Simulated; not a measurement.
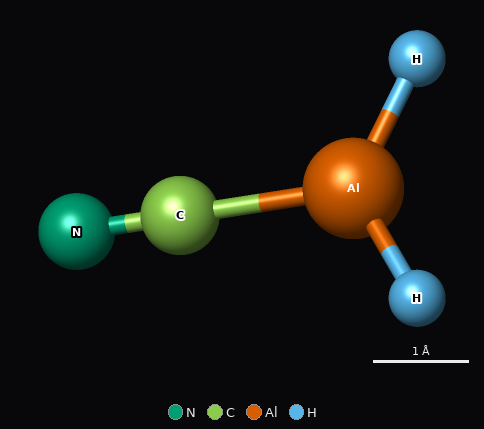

Fig. 1: The input geometry (ball-and-stick view, seen at a tilt). Sticks mark near contacts.

**Geometry relaxation, with input and output: CH2AlN (charge −1)**

The run: geometry relaxation of CH2AlN, charge −1, multiplicity 2. Method and program: PBE0/def2-SVP, UKS.

The geometry comes from this level: PBE0-D4/def2-TZVP. Figures and captions count atoms from 1; the log counts them from 0 in places.

The program's output
```
The last accepted step is kept in runs//last_step.txt (removed where the run ends without a failure and the disk answers)
Functional definition: PBE0
  name "PBE0"
  parameter a = 0.25
  parameter kappa = 0.804
  parameter beta = 0.06672455060314922
  exchange = (1 - a)*pbe_x(kappa = kappa, mu = beta*pi^2/3) + a*exact_x
  correlation = pbe_c(beta = beta)
605 factors; integrals over basis functions are off by at most 1.8e-4 eV
mean field evaluation 1: about -9145.5841 eV, gradient 7.6e0 eV
mean field evaluation 2: about -9145.7892 eV, gradient 7.0e0 eV
mean field evaluation 4: about -9146.0159 eV, gradient 3.6e-1 eV
mean field evaluation 8: about -9146.0460 eV, gradient 4.5e-2 eV
mean field evaluation 16: about -9146.0461 eV, gradient 6.7e-5 eV
mean field -9146.04608143 eV, -336.1109940800 hartree, gradient 6.7e-5 eV, S^2 0.756479; 0 other end points of the search recorded, 0 dependent functions left out
the calculation of the forces begins
reference -9146.04610654 eV, -336.1109950026 hartree; 15, 14 occupied and 41, 42 virtual orbitals, 605 factors
relax step   1: F+E_penalty+E_count = -9146.04608143 eV  Δ(F+E_penalty+E_count) = +0.000e0 eV  max|allowed force component| = 1.257e0 eV/Å  Δτ_max = 0.0000 Å  (29 SCF iters, accepted)
these checks for a lower state are left out or cut short: starts, cluster_reference, orbital_swaps, neighbouring_geometries, increment
605 factors; integrals over basis functions are off by at most 1.8e-4 eV
mean field -9146.08478263 eV, -336.1124163227 hartree, gradient 1.5e-5 eV, S^2 0.757028; 0 other end points of the search recorded, 0 dependent functions left out
the calculation of the forces begins
reference -9146.08480766 eV, -336.1124172427 hartree; 15, 14 occupied and 41, 42 virtual orbitals, 605 factors
relax step   2: F+E_penalty+E_count = -9146.08478263 eV  Δ(F+E_penalty+E_count) = -3.870e-2 eV  max|allowed force component| = 1.591e-1 eV/Å  Δτ_max = 0.0388 Å  (36 SCF iters, accepted)
these checks for a lower state are left out or cut short: starts, cluster_reference, orbital_swaps, neighbouring_geometries, increment
605 factors; integrals over basis functions are off by at most 1.8e-4 eV
mean field -9146.08601449 eV, -336.1124615927 hartree, gradient 2.0e-5 eV, S^2 0.757015; 0 other end points of the search recorded, 0 dependent functions left out
the calculation of the forces begins
reference -9146.08603954 eV, -336.1124625132 hartree; 15, 14 occupied and 41, 42 virtual orbitals, 605 factors
relax step   3: F+E_penalty+E_count = -9146.08601449 eV  Δ(F+E_penalty+E_count) = -1.232e-3 eV  max|allowed force component| = 3.664e-2 eV/Å  Δτ_max = 0.0071 Å  (31 SCF iters, accepted)
these checks for a lower state are left out or cut short: starts, cluster_reference, orbital_swaps, neighbouring_geometries, increment
605 factors; integrals over basis functions are off by at most 1.8e-4 eV
mean field evaluation 32: about -9146.0577 eV, gradient 1.5e-1 eV
mean field -9146.08607765 eV, -336.1124639138 hartree, gradient 6.4e-5 eV, S^2 0.756995; 0 other end points of the search recorded, 0 dependent functions left out
the calculation of the forces begins
reference -9146.08610270 eV, -336.1124648344 hartree; 15, 14 occupied and 41, 42 virtual orbitals, 605 factors
relax step   4: F+E_penalty+E_count = -9146.08607765 eV  Δ(F+E_penalty+E_count) = -6.316e-5 eV  max|allowed force component| = 4.082e-3 eV/Å  Δτ_max = 0.0017 Å  (26 SCF iters, accepted)
these checks for a lower state are left out or cut short: starts, cluster_reference, orbital_swaps, neighbouring_geometries, increment
605 factors; integrals over basis functions are off by at most 1.8e-4 eV
mean field -9146.08803922 eV, -336.1125360001 hartree, gradient 1.4e-5 eV, S^2 0.756949; 0 other end points of the search recorded, 0 dependent functions left out
the calculation of the forces begins
reference -9146.08806444 eV, -336.1125369270 hartree; 15, 14 occupied and 41, 42 virtual orbitals, 605 factors
relax step   5: F+E_penalty+E_count = -9146.08803922 eV  Δ(F+E_penalty+E_count) = -1.962e-3 eV  max|allowed force component| = 9.961e-2 eV/Å  Δτ_max = 0.0302 Å  (35 SCF iters, accepted)
these checks for a lower state are left out or cut short: starts, cluster_reference, orbital_swaps, neighbouring_geometries, increment
605 factors; integrals over basis functions are off by at most 2.1e-4 eV
mean field -9146.19860308 eV, -336.1165991471 hartree, gradient 6.2e-5 eV, S^2 0.754497; 0 other end points of the search recorded, 0 dependent functions left out
the calculation of the forces begins
reference -9146.19862948 eV, -336.1166001174 hartree; 15, 14 occupied and 41, 42 virtual orbitals, 605 factors
relax step   6: F+E_penalty+E_count = -9146.19860308 eV  Δ(F+E_penalty+E_count) = -1.106e-1 eV  max|allowed force component| = 4.448e-1 eV/Å  Δτ_max = 0.2000 Å  (34 SCF iters, accepted)
these checks for a lower state are left out or cut short: starts, cluster_reference, orbital_swaps, neighbouring_geometries, increment
605 factors; integrals over basis functions are off by at most 2.7e-4 eV
mean field -9146.27440602 eV, -336.1193848538 hartree, gradient 1.2e-5 eV, S^2 0.752321; 0 other end points of the search recorded, 0 dependent functions left out
the calculation of the forces begins
reference -9146.27443164 eV, -336.1193857953 hartree; 15, 14 occupied and 41, 42 virtual orbitals, 605 factors
relax step   7: F+E_penalty+E_count = -9146.27440602 eV  Δ(F+E_penalty+E_count) = -7.580e-2 eV  max|allowed force component| = 4.301e-1 eV/Å  Δτ_max = 0.1908 Å  (36 SCF iters, accepted)
these checks for a lower state are left out or cut short: starts, cluster_reference, orbital_swaps, neighbouring_geometries, increment
605 factors; integrals over basis functions are off by at most 2.7e-4 eV
mean field -9146.30063144 eV, -336.1203486202 hartree, gradient 2.5e-5 eV, S^2 0.752169; 0 other end points of the search recorded, 0 dependent functions left out
the calculation of the forces begins
reference -9146.30065737 eV, -336.1203495730 hartree; 15, 14 occupied and 41, 42 virtual orbitals, 605 factors
relax step   8: F+E_penalty+E_count = -9146.30063144 eV  Δ(F+E_penalty+E_count) = -2.623e-2 eV  max|allowed force component| = 1.120e-1 eV/Å  Δτ_max = 0.0642 Å  (34 SCF iters, accepted)
these checks for a lower state are left out or cut short: starts, cluster_reference, orbital_swaps, neighbouring_geometries, increment
605 factors; integrals over basis functions are off by at most 2.6e-4 eV
mean field evaluation 64: about -9146.2733 eV, gradient 4.7e-1 eV
mean field -9146.30256482 eV, -336.1204196707 hartree, gradient 2.4e-5 eV, S^2 0.752243; 0 other end points of the search recorded, 0 dependent functions left out
the calculation of the forces begins
reference -9146.30259064 eV, -336.1204206193 hartree; 15, 14 occupied and 41, 42 virtual orbitals, 605 factors
relax step   9: F+E_penalty+E_count = -9146.30256482 eV  Δ(F+E_penalty+E_count) = -1.933e-3 eV  max|allowed force component| = 1.597e-2 eV/Å  Δτ_max = 0.0195 Å  (30 SCF iters, accepted)
these checks for a lower state are left out or cut short: starts, cluster_reference, orbital_swaps, neighbouring_geometries, increment
605 factors; integrals over basis functions are off by at most 2.6e-4 eV
mean field -9146.30262996 eV, -336.1204220645 hartree, gradient 1.8e-5 eV, S^2 0.752233; 0 other end points of the search recorded, 0 dependent functions left out
the calculation of the forces begins
reference -9146.30265579 eV, -336.1204230135 hartree; 15, 14 occupied and 41, 42 virtual orbitals, 605 factors
relax step  10: F+E_penalty+E_count = -9146.30262996 eV  Δ(F+E_penalty+E_count) = -6.514e-5 eV  max|allowed force component| = 7.553e-3 eV/Å  Δτ_max = 0.0037 Å  (27 SCF iters, accepted)
```

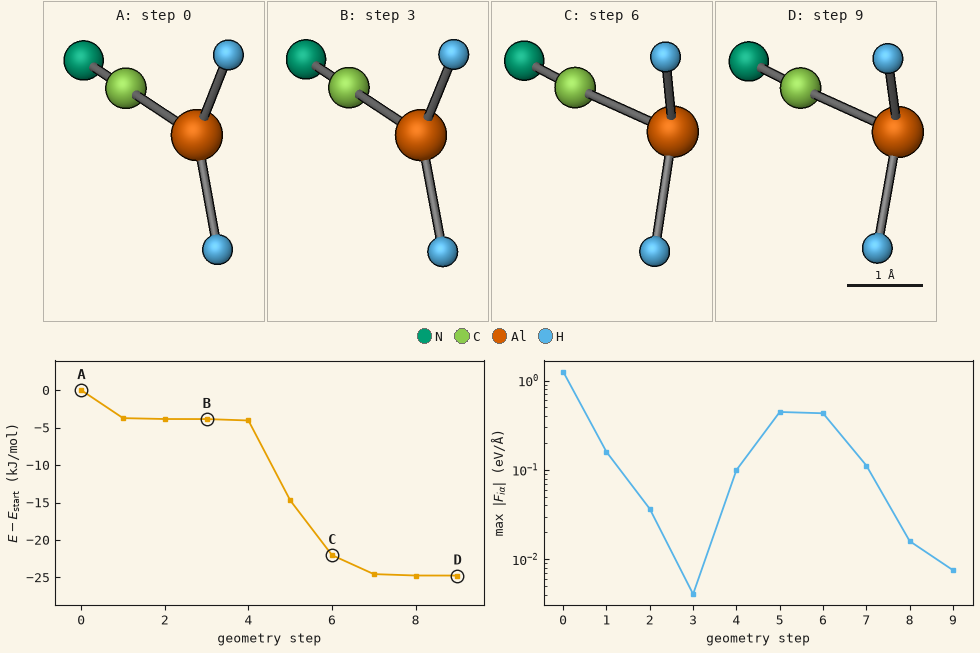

Fig. 2: Frames of the relaxation (ball-and-stick view, seen at a tilt) above the curves, on which the letters mark them (the first geometry is step 0 here and step 1 in the log).

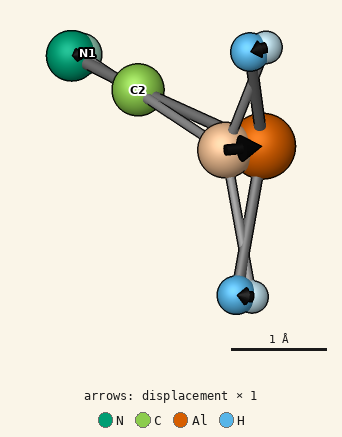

Fig. 3: Start (faint) and end (solid) with the displacements as black arrows, at true length (ball-and-stick view, seen at a tilt). The two geometries are laid on each other by the best rigid fit. Al3 moves most after the best rigid fit: 0.43 Å. Largest moves by element: Al 0.43 Å, H 0.18 Å, N 0.11 Å, C 0.04 Å. Among the contacts that change: C2–Al3 1.938 → 2.013 Å, Al3–H4 1.573 → 1.628 Å, N1–C2 1.154 → 1.168 Å. Among the angles that change: H4–Al3–H5 126.1° → 114.1°, C2–Al3–H4 117.0° → 108.6°, N1–C2–Al3 180.0° → 176.0°. The energy falls by 24.8 kJ/mol in 9 geometry steps. The largest force component goes from 1.3 to 0.0076 eV/Å. (Atoms are counted from 1 in the order of the input.)

```
605 factors; integrals over basis functions are off by at most 2.6e-4 eV
mean field -9146.30262996 eV, -336.1204220645 hartree, gradient 1.8e-5 eV, S^2 0.752233; 1 other end points of the search recorded, 0 dependent functions left out
the calculation of the forces begins
reference -9146.30265579 eV, -336.1204230135 hartree; 15, 14 occupied and 41, 42 virtual orbitals, 605 factors
Total energy: -9146.30265579 eV, -336.1204230135 hartree
Atom 0 at     1.445411    -1.371368     1.307615 Å, force    -0.000155     0.001543    -0.006009 eV/Å
Atom 1 at     0.690305    -0.686657     0.737498 Å, force    -0.000856    -0.001176     0.007553 eV/Å
Atom 2 at    -0.677084     0.512846    -0.124480 Å, force    -0.000807     0.001760    -0.004944 eV/Å
Atom 3 at    -1.493908    -0.349108    -1.238173 Å, force     0.001298    -0.000528     0.001826 eV/Å
Atom 4 at     0.085176     1.820586    -0.723861 Å, force     0.000520    -0.001599     0.001573 eV/Å
Dipole moment:     0.084544    -0.084098     0.095207 e Å
```

Trajectory as extended XYZ (Å, eV, eV/Å), 10 frames, from step=1 to step=10
```
5
Properties=species:S:1:pos:R:3:forces:R:3 step=1 energy=-9146.04608
N     1.3823   -1.3460    1.3942    1.2301  -1.1935   1.2574
C     0.7142   -0.6980    0.7118   -0.9369   0.9095  -0.9583
Al   -0.4072    0.3900   -0.4346   -0.0149   0.0138  -0.0144
H    -1.6297   -0.3229   -1.1202   -0.3560  -0.1627  -0.2130
H    -0.0097    1.9032   -0.5926    0.0777   0.4329  -0.0717
5
Properties=species:S:1:pos:R:3:forces:R:3 step=2 energy=-9146.08478
N     1.4048   -1.3678    1.4172   -0.0723   0.0699  -0.0732
C     0.7261   -0.7095    0.7239    0.1567  -0.1517   0.1591
Al   -0.4064    0.3892   -0.4338   -0.0423   0.0407  -0.0426
H    -1.6551   -0.3164   -1.1407   -0.0611  -0.0345  -0.0347
H    -0.0196    1.9308   -0.6080    0.0189   0.0755  -0.0086
5
Properties=species:S:1:pos:R:3:forces:R:3 step=3 energy=-9146.08601
N     1.4076   -1.3705    1.4202   -0.0151   0.0145  -0.0150
C     0.7296   -0.7129    0.7274    0.0366  -0.0353   0.0366
Al   -0.4074    0.3901   -0.4347   -0.0257   0.0247  -0.0255
H    -1.6608   -0.3181   -1.1445    0.0029  -0.0007   0.0022
H    -0.0191    1.9377   -0.6097    0.0012  -0.0032   0.0016
5
Properties=species:S:1:pos:R:3:forces:R:3 step=4 energy=-9146.08608
N     1.4081   -1.3710    1.4206    0.0004  -0.0005   0.0008
C     0.7302   -0.7135    0.7280    0.0018  -0.0015   0.0009
Al   -0.4084    0.3911   -0.4356   -0.0041   0.0036  -0.0028
H    -1.6612   -0.3185   -1.1447    0.0018   0.0004   0.0008
H    -0.0188    1.9382   -0.6097    0.0001  -0.0020   0.0003
5
Properties=species:S:1:pos:R:3:forces:R:3 step=5 energy=-9146.08804
N     1.4158   -1.3741    1.4101   -0.0401   0.0266   0.0110
C     0.7239   -0.7109    0.7366    0.0743  -0.0420  -0.0510
Al   -0.4258    0.3981   -0.4119   -0.0894   0.0415   0.0996
H    -1.6532   -0.3218   -1.1555    0.0316  -0.0076  -0.0285
H    -0.0108    1.9350   -0.6206    0.0237  -0.0184  -0.0311
5
Properties=species:S:1:pos:R:3:forces:R:3 step=6 energy=-9146.19860
N     1.4415   -1.3819    1.3641   -0.2357   0.1935  -0.0928
C     0.7094   -0.7034    0.7496    0.3587  -0.2426  -0.0780
Al   -0.5469    0.4506   -0.2616   -0.4448   0.2404   0.3514
H    -1.5964   -0.3452   -1.2136    0.2455   0.0206  -0.0628
H     0.0423    1.9063   -0.6799    0.0762  -0.2120  -0.1179
5
Properties=species:S:1:pos:R:3:forces:R:3 step=7 energy=-9146.27441
N     1.4569   -1.3858    1.3332   -0.3549   0.3276  -0.2925
C     0.7086   -0.7015    0.7442    0.2864  -0.2555   0.1983
Al   -0.6637    0.5020   -0.1198   -0.0581   0.1391  -0.4083
H    -1.5357   -0.3569   -1.2633    0.2995   0.2190   0.3282
H     0.0839    1.8685   -0.7358   -0.1730  -0.4301   0.1743
5
Properties=species:S:1:pos:R:3:forces:R:3 step=8 energy=-9146.30063
N     1.4444   -1.3699    1.3047    0.0237  -0.0168  -0.0018
C     0.6893   -0.6853    0.7350   -0.0274   0.0125   0.0312
Al   -0.6842    0.5161   -0.1163    0.0380  -0.0373   0.0407
H    -1.4801   -0.3394   -1.2365   -0.0835  -0.0703  -0.0567
H     0.0805    1.8048   -0.7283    0.0491   0.1120  -0.0135
5
Properties=species:S:1:pos:R:3:forces:R:3 step=9 energy=-9146.30256
N     1.4440   -1.3703    1.3075    0.0058  -0.0030  -0.0050
C     0.6901   -0.6860    0.7355   -0.0057   0.0017   0.0104
Al   -0.6767    0.5133   -0.1272    0.0009  -0.0044   0.0160
H    -1.4947   -0.3522   -1.2362    0.0000   0.0036  -0.0105
H     0.0873    1.8216   -0.7209   -0.0010   0.0022  -0.0109
5
Properties=species:S:1:pos:R:3:forces:R:3 step=10 energy=-9146.30263
N     1.4454   -1.3714    1.3076   -0.0002   0.0015  -0.0060
C     0.6903   -0.6867    0.7375   -0.0009  -0.0012   0.0076
Al   -0.6771    0.5128   -0.1245   -0.0008   0.0018  -0.0049
H    -1.4939   -0.3491   -1.2382    0.0013  -0.0005   0.0018
H     0.0852    1.8206   -0.7239    0.0005  -0.0016   0.0016
```

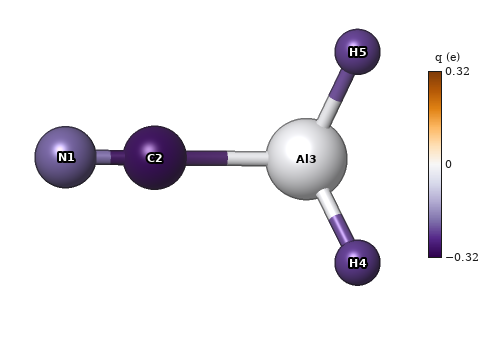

Fig. 4: Mulliken charges, as the colour of each atom (ball-and-stick view, seen on its broad side; atoms are numbered from 1 in the order of the input). By element: N −0.20, C −0.31, Al −0.02 and H −0.24 e.

The run was set up as follows.

The input
```yaml
crystal:
  periodic: [false, false, false]
  atoms:
    - {symbol: N, position_ang: [1.382300, -1.346000, 1.394200]}
    - {symbol: C, position_ang: [0.714200, -0.698000, 0.711800]}
    - {symbol: Al, position_ang: [-0.407200, 0.390000, -0.434600]}
    - {symbol: H, position_ang: [-1.629700, -0.322900, -1.120200]}
    - {symbol: H, position_ang: [-0.009700, 1.903200, -0.592600]}
basis:
  gaussian:
    orbitals: def2-SVP
total_charge: -1
magnetization:
  spin_polarized: true
  initial_magnetization: 1
hamiltonian:
  xc: {name: PBE0}
relax: {}
```

Command:
```bash
dft run molecule.yaml --threads 1 --pin off --max-ram 3480MiB --events-out events.jsonl --progress --plain --runs-dir runs
```

Key numbers

- outcome: converged
- total energy: −336.120423 hartree
- basis functions: 56
- largest force: 0.008 eV/Å
- ⟨S²⟩: 0.752
- SCF solution under orbital rotations: stable
- hardware: 1 thread of Arm Neoverse V2, 24 GiB of memory available, shared host
- wall time: 21 s
- peak memory: 0.14 GiB
